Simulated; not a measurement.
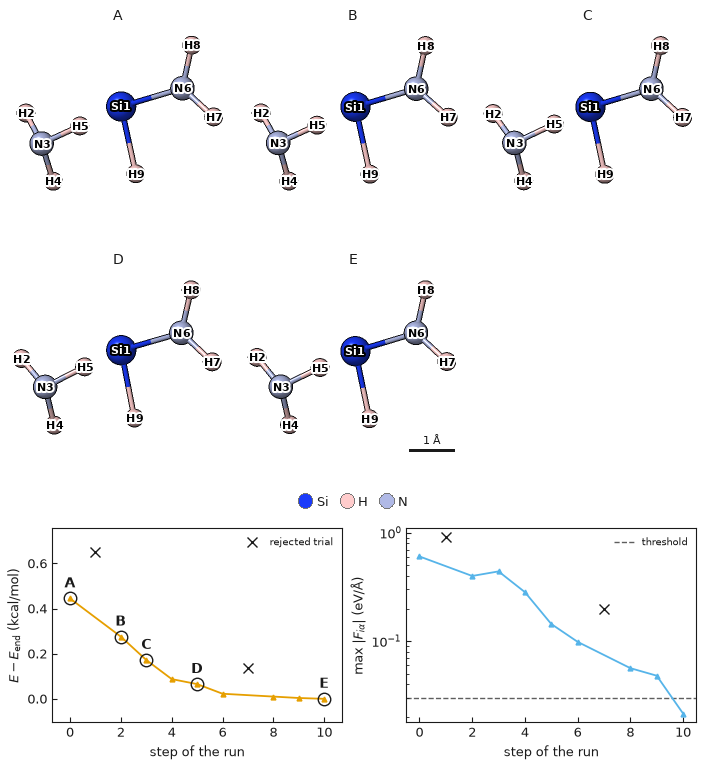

Frames of a relaxation of SiN₂H₆, marked on the history of the run. A ball-and-stick model, seen from a free direction.

The run was meant to prepare an end point of a later path (reaction) calculation, from a guessed geometry; whether the relaxed structure still is that end point isn't judged here.

The calculation used RKS PBE0-D4/def2-SVP.

Input
```yaml
crystal:
  periodic: [false, false, false]
  atoms:
    - { symbol: Si, position_ang: [-0.761874, 0.08165, 0.528321] }
    - { symbol: H, position_ang: [1.700984, 0.01309, 1.538328] }
    - { symbol: "N", position_ang: [2.250305, -0.024699, 0.660298] }
    - { symbol: H, position_ang: [1.932774, -0.844876, 0.145903] }
    - { symbol: H, position_ang: [1.992086, 0.794588, 0.114875] }
    - { symbol: "N", position_ang: [-0.844953, 1.399384, -0.582355] }
    - { symbol: H, position_ang: [-0.754648, 1.351366, -1.591628] }
    - { symbol: H, position_ang: [-1.022737, 2.346927, -0.267233] }
    - { symbol: H, position_ang: [-0.573638, -0.987931, -0.561009] }
basis:
  gaussian: { orbitals: def2-SVP }
hamiltonian:
  xc: pbe0
  dispersion: d4
relax:
  f_tol: 0.03
  max_steps: 50
```

Command:
```bash
dft run input.yaml --threads 1 --pin off --max-ram 2048MiB --backend cpu --events-out ev --progress --plain --runs-dir out
```

Q: What happens along the run?

A: After 8 accepted moves (10 points after the start) the energy has fallen by 0.44 kcal/mol. The largest force component goes from 0.6 to 0.022 eV/Å. The line search rejected the trial steps at points 1, 7 of the run, counted from 0. H5 moves most after the best rigid fit: 0.20 Å. Largest moves by element: H 0.20 Å, N 0.10 Å, Si 0.02 Å. Among the contacts that change: H2–N3 1.036 → 1.016 Å. Among the angles between lasting bonds that change: H2–N3–H4 107.0° → 110.1°, H4–N3–H5 107.4° → 109.5°. From step 0 to 2: H5 moves most (0.07 Å), energy −0.17 kcal/mol. From step 2 to 3: H5 moves most (0.10 Å), energy −0.10 kcal/mol. From step 3 to 5: H2 moves most (0.05 Å), energy −0.11 kcal/mol. From step 5 to 10: Si1 moves most (0.04 Å), energy −0.07 kcal/mol.

| step | E − E(0), kcal/mol | largest force component, eV/Å | note |
| --- | --- | --- | --- |
| 0 | 0.00 | 0.6041 |  |
| 1 | 0.21 | 0.9075 | rejected |
| 2 | -0.17 | 0.3992 |  |
| 3 | -0.27 | 0.4398 |  |
| 4 | -0.36 | 0.2831 |  |
| 5 | -0.38 | 0.1440 |  |
| 6 | -0.42 | 0.0986 |  |
| 7 | -0.31 | 0.1999 | rejected |
| 8 | -0.43 | 0.0564 |  |
| 9 | -0.44 | 0.0481 |  |
| 10 | -0.44 | 0.0215 |  |

Limits of the set-up: the start holds two separate molecules, 2.6 Å apart at their closest, whose relative position is a soft coordinate.

The PBE0-D4/def2-SVP relaxation behind this (9 atoms in its input) took 28 s (wall time) on one thread of Arm Neoverse V1, with a peak memory of 0.14 GiB. The host was shared with other jobs. The program was a development build.
